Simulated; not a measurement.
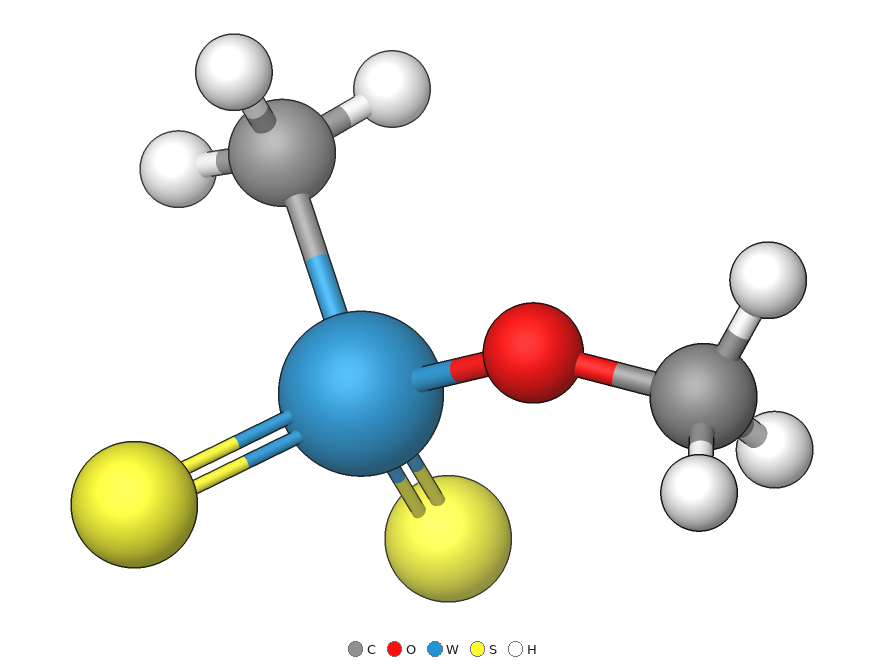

The picture shows a molecular structure as a ball-and-stick model. Multiple sticks mark multiple bonds (one Kekulé form).

Charge 0, singlet.

**Give the formula.**

C₂H₆OS₂W, 12 atoms: 2 carbon, 6 hydrogen, 1 oxygen, 2 sulfur and 1 tungsten.

**Write the SMILES.**

C[O][W]([CH3])(=[S])=[S]

**How many bonds of each kind are drawn?**

6 C–H, 2 S–W, 1 C–O, 1 O–W, 1 C–W.

**What is the point group of this geometry?**

C1.

The parts below concern this one geometry. Atoms keep their numbers from picture to picture. The geometry was computed by an optimisation with PBE0-D4/def2-TZVP.

## Electronic properties

Properties computed with RKS PBE-D4/def2-TZVPP, core potentials on W.

**Give the HOMO energy (Kohn–Sham orbital) at this level.**

−5.91 eV.

**What is the dipole moment?**

3.84 D.

**Give the LUMO energy (Kohn–Sham orbital) at this level.**

−3.07 eV.

**Give the dispersion correction at this level.**

−35.5 kJ/mol.

## Vibrations

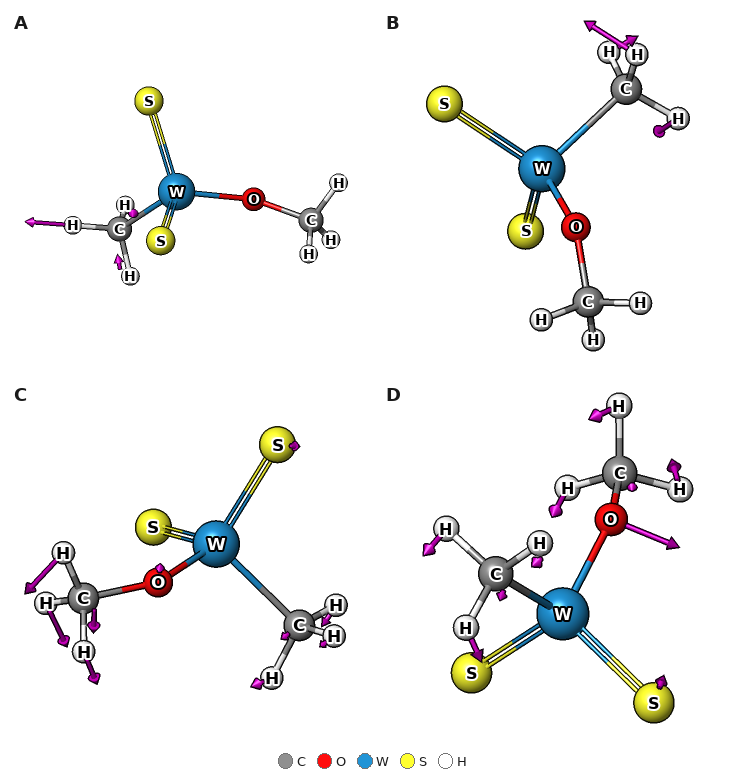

4 normal modes of one molecule or complex, as arrows. Harmonic vibrations computed with RKS PBE0-D4/def2-TZVP, core potentials on W at a stationary point of the same level.

**Match the panels to the wavenumbers 47 cm⁻¹, 214 cm⁻¹, 1411 cm⁻¹, 3142 cm⁻¹.**

A: 3142 cm⁻¹, C–H stretching
B: 1411 cm⁻¹, H–C–H bending
C: 47 cm⁻¹, a torsion or out-of-plane motion in which bond lengths and bond angles hardly change
D: 214 cm⁻¹, O–W–S bending

## Charges

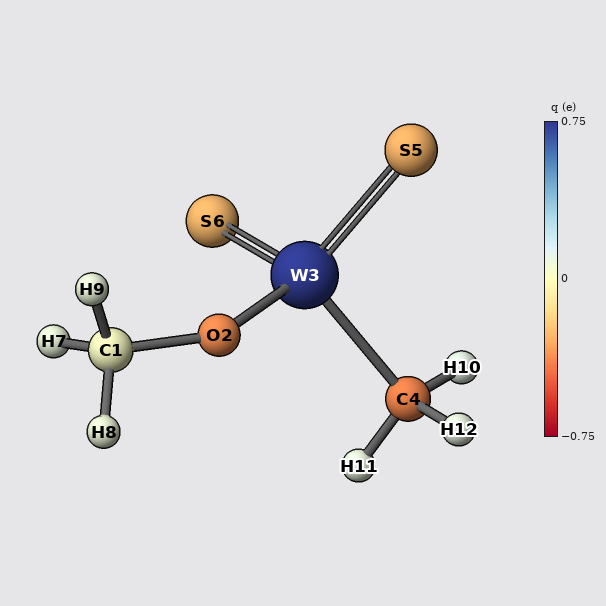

Atoms are coloured by their Mulliken charges. Properties computed with RKS r2SCAN-D4/def2-TZVPP, core potentials on W.

**Which atom carries the highest charge (most positive or least negative)?**

W3 (0.72 e).

**And the lowest?**

C4 (−0.38 e).

List the Mulliken charges.

| atom | value (e) |
| --- | --- |
| C1 | 0.02 |
| O2 | −0.37 |
| W3 | 0.72 |
| C4 | −0.38 |
| S5 | −0.27 |
| S6 | −0.25 |
| H7 | 0.08 |
| H8 | 0.08 |
| H9 | 0.08 |
| H10 | 0.11 |
| H11 | 0.09 |
| H12 | 0.10 |

Mulliken values depend strongly on the basis set and can even reverse the polarity of a bond.

Wall times with 12 atoms in the input: PBE-D4/def2-TZVPP single point, 7 s; r2SCAN-D4/def2-TZVPP single point, 11 s; PBE0-D4/def2-TZVP relaxation, 3.1 min; PBE0-D4/def2-TZVP vibrational analysis, 9.7 min. They ran on 8 threads of AMD EPYC. Launch command: `dft run in.yaml --threads 8 --pin off --events-out ev --progress --plain --max-ram 20889MiB`. The times give a sense of scale, and aren't a controlled comparison. The hosts were shared, and the program was a development build.
